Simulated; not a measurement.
Run report: Sn3Mo, single-point calculation

- system: Sn3Mo (Pm-3m, 8 atoms in the cell)
- method: DFT PBE, scalar-relativistic, plane waves, PAW, no spin polarisation

The structure was made by swapping elements on the sites of another compound; it need not be a known phase. It belongs to a series of runs on one base structure; here: ReO3 type (Pm-3m, No. 221); cell x2. Figures and captions count atoms from 1; the log counts them from 0 in places.

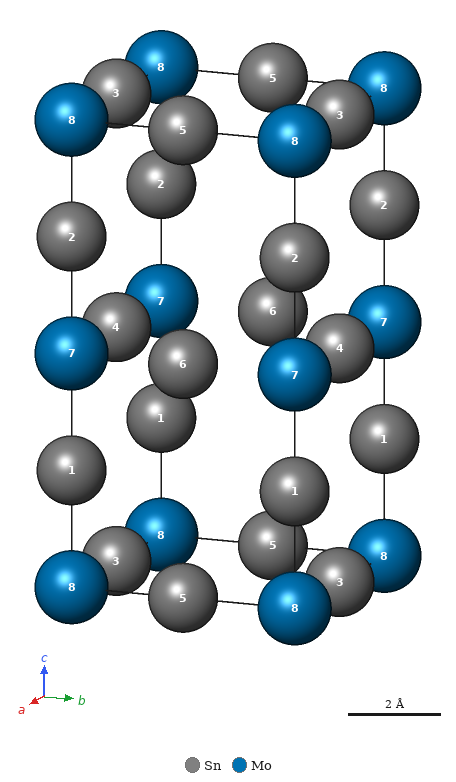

**Figure 1.** The structure as given in the input (spheres-only view of the cell of the calculation, seen slightly off an axis; atoms are numbered from 1 in the order of the input).

### The input
```yaml
crystal:
  lattice:
    - [0.0, 5.2641069497, 0.0]
    - [0.0, 0.0, 5.2641069497]
    - [10.5282138995, 0.0, 0.0]
  atoms:
    - { symbol: Sn, position: [0.0, 0.0, 0.25] }
    - { symbol: Sn, position: [0.0, 0.0, 0.75] }
    - { symbol: Sn, position: [0.5, 0.0, 0.0] }
    - { symbol: Sn, position: [0.5, 0.0, 0.5] }
    - { symbol: Sn, position: [0.0, 0.5, 0.0] }
    - { symbol: Sn, position: [0.0, 0.5, 0.5] }
    - { symbol: Mo, position: [1.0, 0.0, 0.5] }
    - { symbol: Mo, position: [0.0, 0.0, 0.0] }
basis:
  ecutwfc: 420
kpoints:
  mp_grid: { grid: [4, 4, 2] }
hamiltonian:
  xc: pbe
scf:
  occupations: { method: gaussian, width: 0.1 }
output:
  forces: true
  stress: true
  eigenvalues: true
```

Machine: 1 thread of Arm Neoverse V2, 24 GiB of memory available, shared host.

Launched with:
```bash
dft run input.yaml --threads 1 --pin off --max-ram 2560MiB --backend cpu --events-out ev --progress --plain --runs-dir out
```

### The program's output
```
Engine: dft, aarch64-unknown-linux-gnu
Pseudopotentials: kind: paw
Pseudopotential: Sn, paw, valence charge 14, recommended cutoff 420 eV (normal), Sn.paw
Pseudopotential: Mo, paw, valence charge 14, recommended cutoff 420 eV (normal), Mo.paw
Functional definition: PBE
  parameter kappa = 0.804
  parameter beta = 0.06672455060314922
  exchange = pbe_x(kappa = kappa, mu = beta*pi^2/3)
  correlation = pbe_c(beta = beta)
Crystal: 8 atoms, lattice volume = 291.745 Å³
Basis set: ecut = 420 eV, 5771 PW (Γ), exchange–correlation on 72×72×144 points (8 copies of the dense FFT grid, shifted against one another)
Bands: 68, of which v1, the nominal top of the filled ones, is band 56 counted from 1 (55 counted from 0)
Symmetry: 32 space group operations
Space group: Pm-3m (ITA 221), of the structure as read, at distance tolerance 6.6e-5 Å
k-points: 12 of 32
Non-local potential: Sn, projectors of the file, l = 0: 2, l = 1: 2, l = 2: 2, l = 3: 2
Non-local potential: Mo, projectors of the file, l = 0: 3, l = 1: 2, l = 2: 2, l = 3: 1
PAW form: soft (Blöchl's): semilocal exchange-correlation on the pseudo side does not see the compensation charge
PAW one-centre angular grid: Sn, 590 points (default); XC on 64 Gauss nodes
PAW one-centre angular grid: Mo, 590 points (default); XC on 64 Gauss nodes
Initial density: superposition of atomic densities (neutral atoms: chi_scale 0, normalization atom), corrected by the library's trained network
Initial wavefunctions: pseudopotential atomic-orbital guess
Functional: x = pbe(κ = 0.804, μ = 0.2195149727645171), c = pbe(β = 0.06672455060314922)
SCF iter   1: F=—  HF=-46055.050628 eV  |F-HF|=—  |Δ(HF+E_count)|=         —  Δρ=3.88e-3  dr2=3.37e-2  ethr=1.77e-3  ⟨swp⟩=6.0  Hψ=2936  notcnv=0
preconditioner: auto → Resta (q_TF=auto, 2.326 Å⁻¹)  ε∞=2.6  [insulator: Δε(μ)=0.289 eV  Ē_g=16.732 eV  σ=0.100 eV  W_gap=0.96  n_scr=54 (ndim 8)  ℏωp=21.3 eV  f_vac=0.189  D(μ)=0.26/eV (n_scr^D=0)  ε∞_Penn≈2.6]
SCF iter   2: F=—  HF=-46055.059506 eV  |F-HF|=—  |Δ(HF+E_count)|=   8.88e-3  Δρ=2.24e-3  dr2=1.77e-2  ethr=3.00e-5  ⟨swp⟩=2.0  Hψ=1162  notcnv=0
SCF iter   3: F=—  HF=-46055.065879 eV  |F-HF|=—  |Δ(HF+E_count)|=   6.37e-3  Δρ=1.86e-3  dr2=2.19e-2  ethr=1.58e-5  ⟨swp⟩=2.0  Hψ=958  notcnv=0
automatic band count: iteration 3 solves 66 bands in place of 68: the levels show a gap, and the empty bands left out lie too high to hold charge; the band table lists the bands solved (type scf.n_extra_bands for more)
SCF iter   4: F=—  HF=-46055.065674 eV  |F-HF|=—  |Δ(HF+E_count)|=   2.06e-4  Δρ=2.56e-4  dr2=2.69e-4  ethr=1.58e-5  ⟨swp⟩=2.0  Hψ=890  notcnv=0
SCF iter   5: F=—  HF=-46055.066086 eV  |F-HF|=—  |Δ(HF+E_count)|=   4.12e-4  Δρ=1.14e-4  dr2=1.01e-4  ethr=2.40e-7  ⟨swp⟩=2.2  Hψ=1264  notcnv=0
automatic band count: iteration 5 solves 65 bands in place of 66: the levels show a gap, and the empty bands left out lie too high to hold charge; the band table lists the bands solved (type scf.n_extra_bands for more)
SCF iter   6: F=—  HF=-46055.066090 eV  |F-HF|=—  |Δ(HF+E_count)|=   4.14e-6  Δρ=3.07e-5  dr2=3.05e-6  ethr=9.05e-8  ⟨swp⟩=2.3  Hψ=1190  notcnv=0
SCF iter   7: F=—  HF=-46055.066338 eV  |F-HF|=—  |Δ(HF+E_count)|=   2.48e-4  Δρ=7.85e-6  dr2=2.97e-7  ethr=2.72e-9  ⟨swp⟩=2.0  Hψ=1343  notcnv=0
SCF iter   8: F=-46055.066338 eV  HF=-46055.066338 eV  |F-HF|=2.87e-8  |Δ(HF+E_count)|=   2.72e-7  Δρ=2.98e-6  dr2=5.07e-8  ethr=8.93e-11  ⟨swp⟩=9.6  Hψ=3131  notcnv=0
SCF 1 converged in 8 iterations: F = -46055.066338 eV  dr2 = 5.07e-8
  greatest PAW one-centre occupation: 0.998 electrons in one spin orbital (limit 2), on the Mo atom at site 7 (counted from 0), in its partial waves of l = 0
SCF converged after 8 iterations
Free energy (F): -46055.066338 eV
Harris-Foulkes:  -46055.066338 eV  (|F-HF|=2.87e-8)
Internal energy: -46055.064779 eV  (E = F + TS)
E sigma→0 (E₀):  -46055.065558 eV
Entropy (-TS):   -0.001560 eV (-0.195 meV/atom)
Fermi energy:    7.062940 eV
--- Per-component energies (eV) ---
  E_band       = -1284.592606
  E_kinetic    = 1998.399188
  E_local      = -12073.362750  (includes V_loc(G=0)·N_el)
  E_nonlocal   = 94.151873
  E_hartree    = 6073.076666
  E_xc         = -2657.165426
  E_vxc        = -1027.171228  (∫ρ·V_xc dr)
  E_paw        = -31222.837914  (= ΣΔE_a)
  E_vpaw       = -2422.757385  (= ΣTr[D̂ρ^β])
  E_aug_tail   = 0.000069  (compensation charges beyond the density's cutoff)
  E_ewald      = -8267.326484
  E_smearing   = -0.001560  (= −TS)
  E_closure    = 0.000000  (closes the sum)
  Σ components = -46055.066338   (vs F -46055.066338, Δ=0.00e0)
--- Forces (eV/Å), atoms counted from 1 ---
  atom   1  Sn     0.00000000    -0.00000000     0.00000000
  atom   2  Sn     0.00000000    -0.00000000     0.00000000
  atom   3  Sn     0.00000000    -0.00000000     0.00000000
  atom   4  Sn    -0.00000000    -0.00000000     0.00000000
  atom   5  Sn     0.00000000    -0.00000000    -0.00000000
  atom   6  Sn    -0.00000000     0.00000000     0.00000000
  atom   7  Mo    -0.00000000     0.00000000     0.00000000
  atom   8  Mo     0.00000000     0.00000000     0.00000000
  max |Σ_I F_I| component: 6.47e-27 eV/Å
--- Stress (GPa, compression-positive) ---
       -0.024983       0.000000       0.000000
        0.000000      -0.024952      -0.000000
        0.000000       0.000000      -0.024952
  P = ⅓ Tr σ = -0.0250 GPa (-0.250 kbar)
--- Band table (eV; the first three rows and the last of 12) ---
  k-point 0: bands = ["-53.3247", "-53.3244", "-27.5090", "-27.4934", "-27.4934", "-27.4929", "-27.4929", "-27.4929", "-14.5145", "-14.5144", "-14.5136", "-14.4993", "-14.4967", "-14.4966", "-14.4966", "-14.4961", "-14.4961", "-14.4956", "-14.4836", "-14.4692", "-14.3744", "-14.3696", "-14.3646", "-14.3636", "-14.3636", "-14.3636", "-14.3607", "-14.3606", "-14.3604", "-14.3156", "-14.3156", "-14.3101", "-14.3101", "-14.3017", "-14.2662", "-14.2662", "-14.2661", "-14.2661", "-2.0258", "-1.3461", "-0.0142", "0.6558", "0.6558", "0.7327", "4.4185", "5.0308", "5.0308", "5.0308", "5.3516", "5.3516", "5.7767", "5.7767", "6.5822", "6.5822", "6.5822", "6.5995", "7.2014", "7.5863", "8.7185", "8.7185", "8.7185", "9.0328", "9.0328", "9.2202", "9.7284"]
  k-point 1: bands = ["-53.3245", "-53.3245", "-27.5010", "-27.5010", "-27.4932", "-27.4932", "-27.4932", "-27.4932", "-14.5140", "-14.5140", "-14.5086", "-14.5086", "-14.4963", "-14.4963", "-14.4963", "-14.4963", "-14.4962", "-14.4962", "-14.4747", "-14.4747", "-14.3702", "-14.3702", "-14.3641", "-14.3641", "-14.3605", "-14.3605", "-14.3484", "-14.3484", "-14.3484", "-14.3484", "-14.3330", "-14.3330", "-14.2794", "-14.2794", "-14.2794", "-14.2794", "-14.2661", "-14.2661", "-1.7523", "-1.7523", "0.3998", "0.3998", "0.6936", "0.6936", "4.6467", "4.6467", "5.1449", "5.1449", "5.1449", "5.1449", "6.1889", "6.1889", "6.1889", "6.1889", "6.5908", "6.5908", "8.0322", "8.0322", "8.0336", "8.0336", "9.1777", "9.1777", "9.1777", "9.1777", "9.1884"]
  k-point 2: bands = ["-53.3245", "-53.3242", "-27.5093", "-27.5014", "-27.5010", "-27.4936", "-27.4932", "-27.4931", "-14.5140", "-14.5095", "-14.5085", "-14.5020", "-14.5001", "-14.4964", "-14.4963", "-14.4960", "-14.4960", "-14.4896", "-14.4883", "-14.4747", "-14.3703", "-14.3652", "-14.3641", "-14.3606", "-14.3494", "-14.3484", "-14.3484", "-14.3331", "-14.3328", "-14.3158", "-14.3123", "-14.3102", "-14.3090", "-14.3012", "-14.2794", "-14.2793", "-14.2788", "-14.2662", "-1.7523", "-1.0297", "0.0958", "0.3998", "0.5888", "0.6935", "4.2609", "4.4113", "4.6467", "5.0726", "5.1449", "5.1449", "5.3820", "5.5717", "6.1889", "6.1889", "6.5908", "6.7816", "7.4541", "8.0322", "8.0336", "8.2039", "8.3052", "9.1777", "9.1778", "9.1883", "9.7989"]
  k-point 11: bands = ["-53.3238", "-53.3238", "-27.5097", "-27.5097", "-27.5097", "-27.5097", "-27.5019", "-27.5019", "-14.5101", "-14.5101", "-14.5013", "-14.5013", "-14.5013", "-14.5013", "-14.5000", "-14.5000", "-14.4905", "-14.4905", "-14.4869", "-14.4869", "-14.3337", "-14.3337", "-14.3183", "-14.3183", "-14.3183", "-14.3183", "-14.3173", "-14.3173", "-14.3032", "-14.3032", "-14.3032", "-14.3032", "-14.3003", "-14.3003", "-14.3001", "-14.3001", "-14.3001", "-14.3001", "-0.1216", "-0.1216", "0.3317", "0.3317", "0.3317", "0.3317", "3.5849", "3.5849", "3.8551", "3.8551", "4.5192", "4.5192", "4.5192", "4.5192", "4.7712", "4.7712", "5.4299", "5.4299", "8.4403", "8.4403", "8.4403", "8.4403", "8.5142", "8.5142", "10.2472", "10.2472", "10.2472"]
```

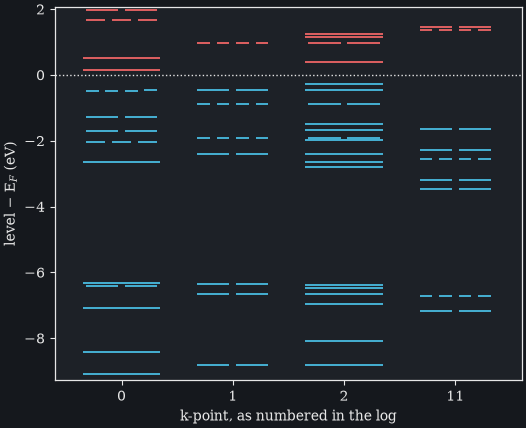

**Figure 2.** Kohn–Sham levels near the Fermi level (dotted) at the few k-points that the log prints; levels within 0.02 eV of each other stand side by side. Among these points the highest filled and lowest empty levels are 0.42 eV apart; the gap on the full mesh, 0.28 eV, has an edge at a point that isn't printed.

### Results in brief

| quantity | value |
| --- | --- |
| outcome | converged |
| space group (tolerance 0.01 Å) | Pm-3m (221) |
| electrons treated | 112 |
| free energy | −46055.0663 eV |
| Fermi energy | 7.063 eV |
| gap on the k-point mesh | 0.28 eV |
| pressure | −0.02 GPa |
| largest force (length of the vector) | under 0.001 eV/Å |
| wall time | 11 s |
| peak memory | 0.55 GiB |
